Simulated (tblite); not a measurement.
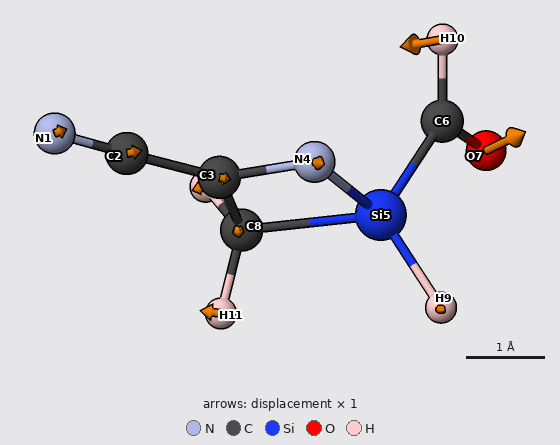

This is a relaxation of C4H4N2OSi. The starting structure is drawn; orange arrows show the displacements, at their true length. The two geometries are superimposed by the best rigid fit.

The picture is a ball-and-stick view, seen at a tilt.

The calculation used GFN2-xTB geometry optimisation, gas phase in tblite 0.8.0. 

Q: What happened in the run?

A: The atom that moves furthest after the best rigid fit is the O atom (0.78 Å). By element the largest moves are O 0.78 Å, H 0.68 Å, C 0.21 Å, N 0.19 Å, Si 0.08 Å. Near-neighbour distances that change, for instance: C–Si 1.821 → 1.939 Å, C–Si 1.828 → 1.914 Å, C–H 1.130 → 1.088 Å, C–H 1.076 → 1.111 Å. Among the angles between lasting bonds that change: N–C–C 92.6° → 109.5°, C–C–Si 94.6° → 81.6°, C–N–Si 105.4° → 93.7°. Among other motions, torsion angles change about C–Si by about 45°. After 85 geometry steps the energy has fallen by 137.8 kJ/mol.

The GFN2-xTB geometry optimisation behind this (12 atoms in its input) took 0.42 s of wall time on one thread of Intel Xeon 6975P-C, with a peak memory of 0.18 GiB. The host was shared with other jobs, which can slow a run.
